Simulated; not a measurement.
# Counting the atoms in a cell of Ga₂SbAs

Ga₂SbAs (space group P4̄m2, No. 115), with a = 4.174 Å and c = 5.906 Å. This is the relaxed structure, by r²SCAN.

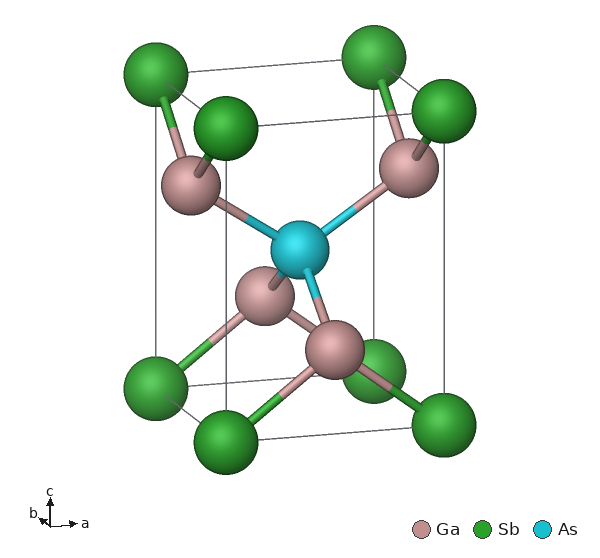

The picture shows more atoms than one cell owns: a corner is shared by eight cells, an edge by four and a face by two. That gives:

| element | place | drawn | share of each | atoms |
| --- | --- | --- | --- | --- |
| Ga | on a face | 4 | 1/2 | 2 |
| Sb | at a corner | 8 | 1/8 | 1 |
| As | inside | 1 | 1 | 1 |

So the cell holds 2 Ga, 1 Sb and 1 As, which is one formula unit of Ga₂SbAs.

Its volume is 102.89 Å³ and the atoms in it weigh 336.13 u, so the density is 336.13 × 1.6605 / 102.89 = 5.42 g/cm³.

This arrangement was built for the calculation; it isn't taken from a measured crystal.

The run (cell relaxation, r2SCAN, Ga2SbAs, 4 atoms, k-mesh 8×8×6, cutoff 500 eV) took 90 s on 4 threads of Intel Xeon at 2.50GHz (Skylake/Cascade Lake), shared host.
